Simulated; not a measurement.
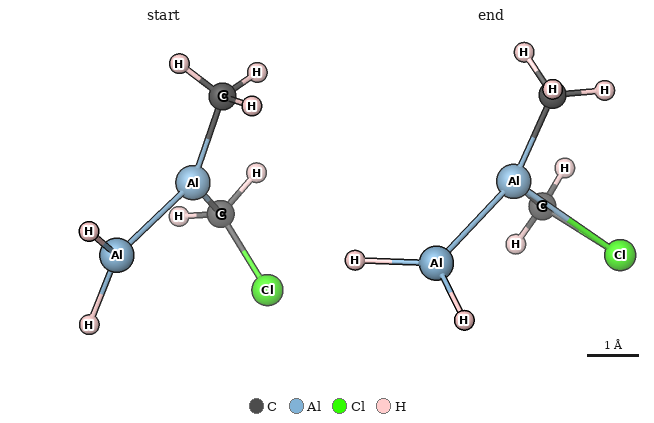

The structure of C2H7Al2Cl before (left) and after (right) a relaxation, at one scale.

Style: ball-and-stick. Shown from a free direction.

The run was meant to prepare an end point of a later path (torsion) calculation, from a guessed geometry; whether the relaxed structure still is that end point isn't judged here.

The calculation used an electronic-structure code, RKS r2SCAN-D4/6-31G.

Input
```yaml
crystal:
  periodic: [false, false, false]
  atoms:
    - { symbol: C, position_ang: [-1.6541, 0.2327, 1.074] }
    - { symbol: Al, position_ang: [-0.0162, -0.0212, 0.0539] }
    - { symbol: Al, position_ang: [1.7143, 1.7361, 0.0235] }
    - { symbol: C, position_ang: [0.3387, -1.7034, -0.9521] }
    - { symbol: Cl, position_ang: [0.5024, -1.3546, -2.6896] }
    - { symbol: H, position_ang: [-2.2169, 1.1916, 0.6617] }
    - { symbol: H, position_ang: [-1.4427, 0.4327, 2.1399] }
    - { symbol: H, position_ang: [-2.3218, -0.5912, 0.941] }
    - { symbol: H, position_ang: [1.5268, 3.1148, 0.8805] }
    - { symbol: H, position_ang: [3.1004, 1.4978, -0.7564] }
    - { symbol: H, position_ang: [1.1519, -2.233, -0.533] }
    - { symbol: H, position_ang: [-0.6058, -2.3574, -0.8093] }
basis:
  gaussian: { orbitals: "6-31G" }
hamiltonian:
  xc: r2scan
  dispersion: d4
relax:
  f_tol: 0.015
  max_steps: 40
```

Launched with:
```bash
dft run input.yaml --threads 1 --pin off --max-ram 2048MiB --backend cpu --events-out ev --progress --plain --runs-dir out
```

Question: Summarise the run.

Answer: The relaxation stopped without meeting its thresholds, so the last structure isn't shown to be converged. It used up its limit of 40 steps. H9 moves most after the best rigid fit: 2.05 Å. Largest moves by element: H 2.05 Å, Cl 1.05 Å, Al 0.22 Å, C 0.18 Å. Some distances before and after: Al2–Cl5 3.094 → 2.809 Å, C4–Cl5 1.780 → 1.965 Å, Al2–Al3 2.467 → 2.586 Å, C1–H6 1.186 → 1.096 Å. Bond angles that change, for instance: Al2–C4–Cl5 110.1° → 90.0°, Al2–C4–H12 105.6° → 119.3°, Al2–C4–H11 111.1° → 122.3°. Among other motions, groups turn about Al2–Al3 by about 85°, C1–Al2 by about 40°. After 35 accepted moves (39 points after the start) the energy has fallen by 16.2 kcal/mol. Largest force component: 3.3 eV/Å at the start, 0.018 eV/Å at the end. The line search rejected the trial steps at points 17, 34, 35, 38 of the run, counted from 0. The forces were under the threshold at step 10 (counted from 0), but the run went on from there.

The r2SCAN-D4/6-31G relaxation behind this (12 atoms in its input) lasted 4.5 min of wall time on one thread (processor not recorded). The program was a development build.
